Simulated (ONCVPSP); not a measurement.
# An ONCV potential for Cu, from input to tests

Do these settings give a usable potential? It is generated, then checked for transferability, scattering, ghosts and hardness.

Method: ONCVPSP 4.0.1.1 (patched build), PBE, scalar-relativistic.

## (1) Settings

The settings as typed:

```
element                 : copper (Cu, Z = 29)
type                    : optimised norm-conserving Vanderbilt (ONCV)
frozen core             : [Ne]
valence charge          : 19
reference configuration : 3s2 3p6 3d9 (charge +2)
partial waves           : 3s: rc 1.00 bohr, ncon 3, nbas 7, qcut 14.7 1/bohr, 2 projectors, debl 1.2 Ha; 3p: rc 1.20 bohr, ncon 4, nbas 9, qcut 11.9 1/bohr, 2 projectors, debl 3.8 Ha; 3d: rc 1.15 bohr, ncon 5, nbas 10, qcut 15.3 1/bohr, 3 projectors, debl 1.6 Ha
local potential         : polynomial inside 0.75 bohr (lpopt 5, dvloc0 1 Ha)
core correction         : Teter function, fcfact 4.75, rcfact 1.65
```

## (2) Generating the potential

Cu.dat reads:

```
# ATOM AND REFERENCE CONFIGURATION
# atsym  z   nc   nv     iexc    psfile
  Cu 29.00    3    3        4      upf
#
#   n    l    f
    1    0    2.00
    2    0    2.00
    2    1    6.00
    3    0    2.00
    3    1    6.00
    3    2    9.00
#
# PSEUDOPOTENTIAL AND OPTIMIZATION
# lmax
    2
#
#   l,   rc,      ep,       ncon, nbas, qcut
    0    1.00    0.00    3    7   14.70
    1    1.20    0.00    4    9   11.90
    2    1.15    0.00    5   10   15.30
#
# LOCAL POTENTIAL
# lloc, lpopt,  rc(5),   dvloc0
    4    5    0.75    1.00
#
# VANDERBILT-KLEINMAN-BYLANDER PROJECTORs
# l, nproj, debl
    0    2    1.20
    1    2    3.80
    2    3    1.60
#
# MODEL CORE CHARGE
# icmod, fcfact, rcfact
    3    4.75    1.65
#
# LOG DERIVATIVE ANALYSIS
# epsh1, epsh2, depsh
   -7.00    5.00    0.04
#
# OUTPUT GRID
# rlmax, drl
    6.00    0.01
#
# TEST CONFIGURATIONS
# ncnf
    4
# nvcnf
#   n    l    f
    4
    3    0    2.00
    3    1    6.00
    3    2   10.00
    4    0    1.00
#
    3
    3    0    2.00
    3    1    6.00
    3    2   10.00
#
    3
    3    0    2.00
    3    1    6.00
    3    2    8.00
#
    3
    3    0    2.00
    3    1    6.00
    3    2    7.00
#
```

Run with:

```bash
$ oncvpsp.x < Cu.dat > Cu.out
```

The output, Cu.out (without the consistency checks and plot data):

```text
ONCVPSP  (Optimized Norm-Conservinng Vanderbilt PSeudopotential)
scalar-relativistic version 4.0.1.1, modified

#   n    l    f        energy (Ha)
    1    0    2.00    -3.2621756E+02
    2    0    2.00    -3.9990945E+01
    2    1    6.00    -3.4643423E+01
    3    0    2.00    -5.1554172E+00
    3    1    6.00    -3.5874390E+00
    3    2    9.00    -1.0888125E+00

Reference configufation results
  iterations    24
  all-electron total energy (Ha)   -1.65376575D+03

Begin loop to  construct optimized pseudo wave functions
and semi-local pseudopoentials for all angular momenta

WARNING wellstate: negative energy specified for n= 4 l=  0
WARNING scattering state with energy  0.25000000
WARNING will be used for the first projector

   Wellstate for l =  0  n =  5
     eigenvalue =   0.2500
     asymptotic potential =   0.7500
     half-point radius =  3.0786

Calculating optimized projector #   1

 for l=   0

    Fraction of norm inside rc  0.866002
    Optimizing pswf for qcut=  14.70 a_B^-1,  ecut= 108.07 Ha
    Residual kinetic energy error=  1.20D-07 Ha

    Energy error per electron        Cutoff
         Ha          eV             Ha
         0.01000     0.27211       55.23
         0.00100     0.02721       69.96
         0.00010     0.00272       82.09
         0.00001     0.00027       91.96

Calculating optimized projector #   2

 for l=   0

    Fraction of norm inside rc  0.020406
    Optimizing pswf for qcut=  14.70 a_B^-1,  ecut= 108.07 Ha
    Residual kinetic energy error=  1.34D-08 Ha

    Energy error per electron        Cutoff
         Ha          eV             Ha
         0.01000     0.27211       35.85
         0.00100     0.02721       55.57
         0.00010     0.00272       70.97
         0.00001     0.00027       83.46

   Wellstate for l =  1  n =  5
     eigenvalue =   0.2126
     asymptotic potential =   0.7126
     half-point radius =  4.1603

Calculating optimized projector #   1

 for l=   1

    Fraction of norm inside rc  0.918413
    Optimizing pswf for qcut=  11.90 a_B^-1,  ecut=  70.83 Ha
    Residual kinetic energy error=  1.56D-07 Ha

    Energy error per electron        Cutoff
         Ha          eV             Ha
         0.01000     0.27211       36.21
         0.00100     0.02721       45.80
         0.00010     0.00272       54.17
         0.00001     0.00027       60.77

Calculating optimized projector #   2

 for l=   1

    Fraction of norm inside rc  0.027555
    Optimizing pswf for qcut=  11.90 a_B^-1,  ecut=  70.83 Ha
    Residual kinetic energy error=  1.51D-08 Ha

    Energy error per electron        Cutoff
         Ha          eV             Ha
         0.01000     0.27211       24.53
         0.00100     0.02721       35.87
         0.00010     0.00272       45.66
         0.00001     0.00027       54.21

   Wellstate for l =  2  n =  5
     eigenvalue =   0.5112
     asymptotic potential =   1.0112
     half-point radius =  4.7433

   Wellstate for l =  2  n =  5
     eigenvalue =   2.1112
     asymptotic potential =   2.6112
     half-point radius =  2.5984

Calculating optimized projector #   1

 for l=   2

    Fraction of norm inside rc  0.743110
    Optimizing pswf for qcut=  15.29 a_B^-1,  ecut= 116.84 Ha
    Residual kinetic energy error=  9.18D-07 Ha

    Energy error per electron        Cutoff
         Ha          eV             Ha
         0.01000     0.27211       74.03
         0.00100     0.02721       88.38
         0.00010     0.00272       99.16
         0.00001     0.00027      108.10

Calculating optimized projector #   2

 for l=   2

    Fraction of norm inside rc  0.037739
    Optimizing pswf for qcut=  15.29 a_B^-1,  ecut= 116.84 Ha
    Residual kinetic energy error=  3.27D-07 Ha

    Energy error per electron        Cutoff
         Ha          eV             Ha
         0.01000     0.27211       59.35
         0.00100     0.02721       77.91
         0.00010     0.00272       92.49
         0.00001     0.00027      103.56

Calculating optimized projector #   3

 for l=   2

    Fraction of norm inside rc  0.047852
    Optimizing pswf for qcut=  15.29 a_B^-1,  ecut= 116.84 Ha
    Residual kinetic energy error=  1.60D-06 Ha

    Energy error per electron        Cutoff
         Ha          eV             Ha
         0.01000     0.27211       67.05
         0.00100     0.02721       85.09
         0.00010     0.00272       98.58
         0.00001     0.00027      109.47

Construct Vanderbilt / Kleinmman-Bylander projectors

B matrix Hermiticity error, ll=   0
   1   2   -5.7962E-04

  Orthonormal projector coefficients  2.6761E+01  2.3944E+00

B matrix Hermiticity error, ll=   1
   1   2   -3.5274E-04

  Orthonormal projector coefficients  7.3797E+00  9.7118E-01

B matrix Hermiticity error, ll=   2
   1   2   -1.3869E-04
   1   3   -3.1239E-04
   2   3   -4.8744E-05

  Orthonormal projector coefficients -1.7834E+01 -8.0395E+00 -1.7846E+00

Model core correction analysis
  based on d2Exc/dn_idn_j

d2excae - all-electron derivatives

   -4.371149D-02   -4.057708D-02   -3.038287D-02
   -4.057726D-02   -3.901994D-02   -3.002906D-02
   -3.038322D-02   -3.002925D-02   -2.840040D-02

d2excps - pseudofunction derivatives with no core correction

   -4.337144D-02   -4.139964D-02   -3.376885D-02
   -4.139969D-02   -3.982931D-02   -3.297631D-02
   -3.376908D-02   -3.297645D-02   -3.005002D-02

rms 2nd derivative error    2.239695E-03

rmatch, rhocmatch    0.3521   76.4563

Teter function model core charge with specified parameters

d2excps - pseudofunction derivatives with core correction

   -3.895109D-02   -3.688660D-02   -3.079684D-02
   -3.688670D-02   -3.529351D-02   -3.003832D-02
   -3.079702D-02   -3.003841D-02   -2.791754D-02

rms 2nd derivative error    2.674229E-03

Pseudoatom total energy -195.170212

Diagnostic tests using Vanderbilt-Kleinman-Bylander pseudopotentials
  1 or more projectors used as specified by nproj input data

   l    rcore       rmatch      e in        delta e   norm test  slope test

   0   1.0029254   1.0333764  -5.1554172  -0.0000064   1.0002285   1.0002374
   0   1.0029254   1.0333764   0.2500000   0.0001353   1.0005425   1.0005425

   1   1.2000741   1.2365110  -3.5874390   0.0000124   1.0001926   1.0002046
   1   1.2000741   1.2365110   0.2125610   0.0000863   1.0003445   1.0003445

   2   1.1508592   1.1858018  -1.0888125  -0.0000267   1.0001531   1.0001456
   2   1.1508592   1.1858018   0.5111875  -0.0000059   1.0003184   1.0003184
   2   1.1508592   1.1858018   2.1111875   0.0000479   1.0003785   1.0003785

 Testing for bound ghosts
   n   l    E NL Schr. Eq   E Basis Diag.   E Cutoff

   1   0       -5.155424       -5.155383    188.06

   2   1       -3.587427       -3.587413    275.26

   3   2       -1.088839       -1.084559    511.63

 Testing for highly-localized positive-energy ghosts
       l    <radius>/rc     E Basis Diag.   E Cutoff

Test configuration 0

   n   l     f        eae           eps        diff
   1   0  2.0000 -326.21755518
   2   0  2.0000  -39.99094519
   2   1  6.0000  -34.64342349
   3   0  2.0000   -5.15541721   -5.15542363   -6.42D-06
   3   1  6.0000   -3.58743895   -3.58742658    1.24D-05
   3   2  9.0000   -1.08881248   -1.08883921   -2.67D-05

    Total energies and differences
      AE_ref= -1.65376575D+03  AE_tst= -1.65376575D+03  dif=  0.00D+00
      PS_ref= -1.95170212D+02  PS_tst= -1.95170212D+02  dif=  2.25D-12
      PSP excitation error= -2.25D-12

Test configuration 1

   n   l     f        eae           eps        diff
   1   0  2.0000 -325.27451999
   2   0  2.0000  -39.04522397
   2   1  6.0000  -33.69828223
   3   0  2.0000   -4.21529237   -4.21526800    2.44D-05
   3   1  6.0000   -2.65123870   -2.65118371    5.50D-05
   3   2 10.0000   -0.18516466   -0.18517868   -1.40D-05
   4   0  1.0000   -0.16941097   -0.16939808    1.29D-05

    Total energies and differences
      AE_ref= -1.65376575D+03  AE_tst= -1.65484922D+03  dif= -1.08D+00
      PS_ref= -1.95170212D+02  PS_tst= -1.96253696D+02  dif= -1.08D+00
      PSP excitation error=  1.55D-05

Test configuration 2

   n   l     f        eae           eps        diff
   1   0  2.0000 -325.59186900
   2   0  2.0000  -39.35290449
   2   1  6.0000  -34.00678728
   3   0  2.0000   -4.53200588   -4.53158359    4.22D-04
   3   1  6.0000   -2.96913099   -2.96862253    5.08D-04
   3   2 10.0000   -0.50194273   -0.50197535   -3.26D-05

    Total energies and differences
      AE_ref= -1.65376575D+03  AE_tst= -1.65454971D+03  dif= -7.84D-01
      PS_ref= -1.95170212D+02  PS_tst= -1.95954281D+02  dif= -7.84D-01
      PSP excitation error=  1.14D-04

Test configuration 3

   n   l     f        eae           eps        diff
   1   0  2.0000 -326.98917842
   2   0  2.0000  -40.78273461
   2   1  6.0000  -35.43330306
   3   0  2.0000   -5.90521701   -5.90581043   -5.93D-04
   3   1  6.0000   -4.32924979   -4.32994963   -7.00D-04
   3   2  8.0000   -1.79749025   -1.79651614    9.74D-04

    Total energies and differences
      AE_ref= -1.65376575D+03  AE_tst= -1.65233181D+03  dif=  1.43D+00
      PS_ref= -1.95170212D+02  PS_tst= -1.93736504D+02  dif=  1.43D+00
      PSP excitation error=  2.41D-04

Test configuration 4

   n   l     f        eae           eps        diff
   1   0  2.0000 -327.88651755
   2   0  2.0000  -41.70651641
   2   1  6.0000  -36.35500101
   3   0  2.0000   -6.75427960   -6.75481914   -5.40D-04
   3   1  6.0000   -5.16839734   -5.16924404   -8.47D-04
   3   2  7.0000   -2.60688351   -2.60260263    4.28D-03

    Total energies and differences
      AE_ref= -1.65376575D+03  AE_tst= -1.65013755D+03  dif=  3.63D+00
      PS_ref= -1.95170212D+02  PS_tst= -1.91544460D+02  dif=  3.63D+00
      PSP excitation error=  2.45D-03
```

Run time: 8.1 s. Hardware: 1 thread of Neoverse-N1, shared host.

The projector energies used in the s channel were -5.155, 0.250 Ha; the program set a typed value aside.

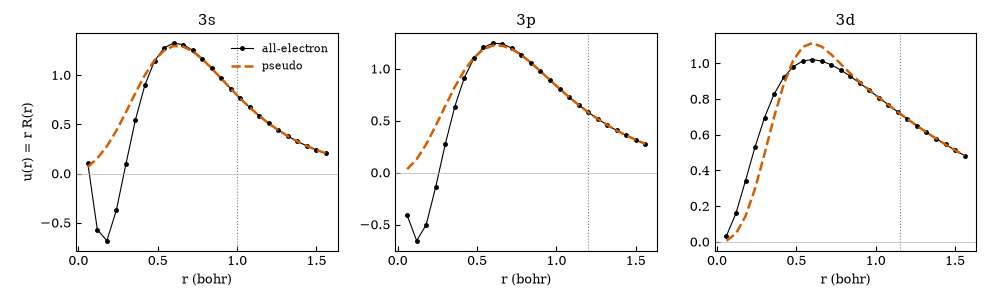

Bound waves of the atom and their pseudo partners (3s, 3p, 3d), with the matching radii dotted. The curves join 26 sampled radii, too few to resolve the innermost nodes.

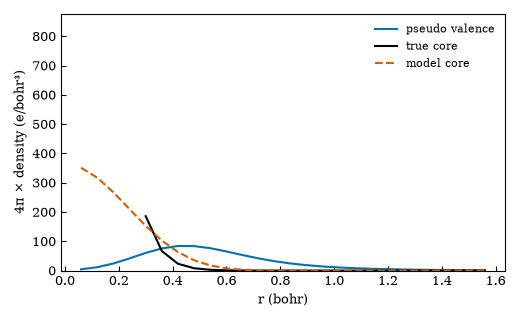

Valence density, true core and model core. The true core is left out near the nucleus, where the program caps it.

## (3) Transferability, from the output's test configurations

The tests as a table, with energies relative to 3s2 3p6 3d9.

| valence configuration | charge | ΔE all-electron (eV) | error AE − PS (meV) |
| --- | --- | --- | --- |
| 3s2 3p6 3d10 4s1 | 0 | -29.483 | +0.4 |
| 3s2 3p6 3d10 | +1 | -21.333 | +3.1 |
| 3s2 3p6 3d8 | +3 | 39.020 | +6.6 |
| 3s2 3p6 3d7 | +4 | 98.728 | +67 |

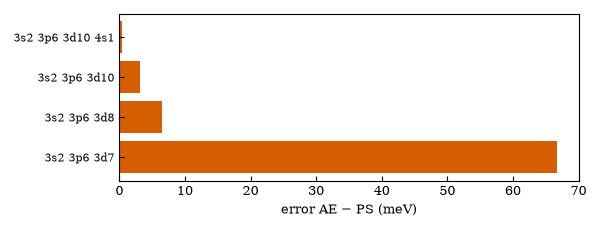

Error of the potential in each test configuration.

## (4) Does it scatter like the atom?

Taken from the files of the generation run. The phase is arctan(r·R′/R) of the radial function R, unwrapped, with energies in Ha. A pole is an energy at which the radial function vanishes at the test radius. The pseudo phase is shifted by a multiple of π to meet the all-electron one at the reference energy. Levels narrower than the energy grid can be missing from the poles. The last column is the largest difference on the grid between −0.5 and +0.5 Ha.

| channel | radius (bohr) | reference (Ha) | poles AE | poles PS | window around the reference with phases within 0.05 rad (Ha) | largest difference near zero (rad) |
| --- | --- | --- | --- | --- | --- | --- |
| s | 1.01 | -5.16 | -3.15 | -3.15 | the whole range | 0.000 |
| p | 1.21 | -3.59 | -2.75 | -2.75 | the whole range | 0.000 |
| d | 1.16 | -1.09 | 0.15 | 0.15 | the whole range | 0.000 |

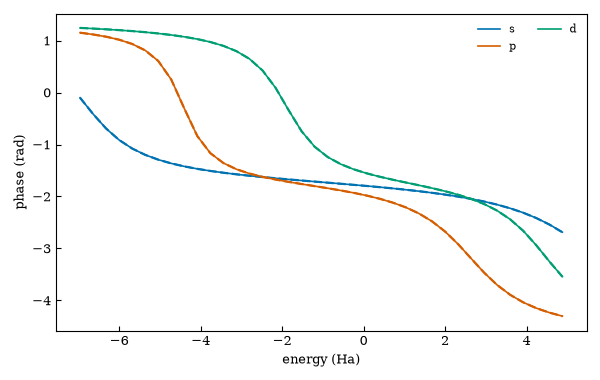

Phases by channel: all-electron solid, pseudo dashed.

## (5) Convergence and ghost test

From the same output: the cutoffs (Ha) at which the residual kinetic energy of the hardest occupied pseudo-wave falls to 1 and 0.1 mHa per electron are 88 Ha and 99 Ha.

The program's own ghost test: no bound ghost flagged; no localised positive-energy state flagged.

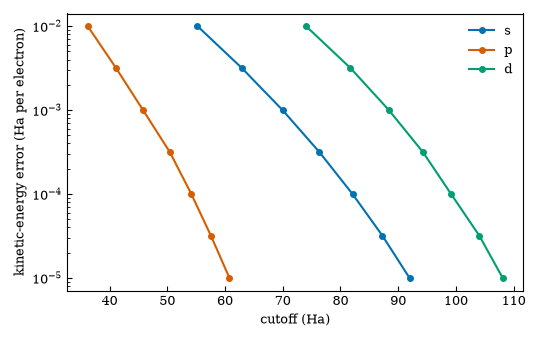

Convergence profile of the first projector's wave in each channel.

## (6) Summary of results

| quantity | value |
| --- | --- |
| cutoffs for 1 and 0.1 mHa per electron, occupied waves | 88 Ha and 99 Ha |
| bound ghosts | none found |
| GHOST(+) flags | none at low energy |
| largest test error (AE − PS) | +67 meV, for 3s2 3p6 3d7 |
| largest phase difference near zero energy, channels read | 0.000 rad |
| rms error of d²Exc/dn², without and with the model core | 2.24 and 2.67 mHa |
| projector energies reset by the program | s: -5.155, 0.250 Ha |

What this shows: The worst unpolarised test, 3s2 3p6 3d7, is off by 67 meV on 98.7 eV; by total energies transferability rates as fair. That test lies far up in energy; among those under 40 eV, nearer to bonding, the largest error is 6.6 meV. By its cutoff, 88 Ha for the looser tolerance, it is very hard. At the looser tolerance the 3d wave is the slowest; 3s needs 70 Ha. The program's ghost test flags no bound state. Near zero energy the phases of the channels with partial waves agree within 0.001 rad. All of this concerns the isolated atom, not yet a solid.
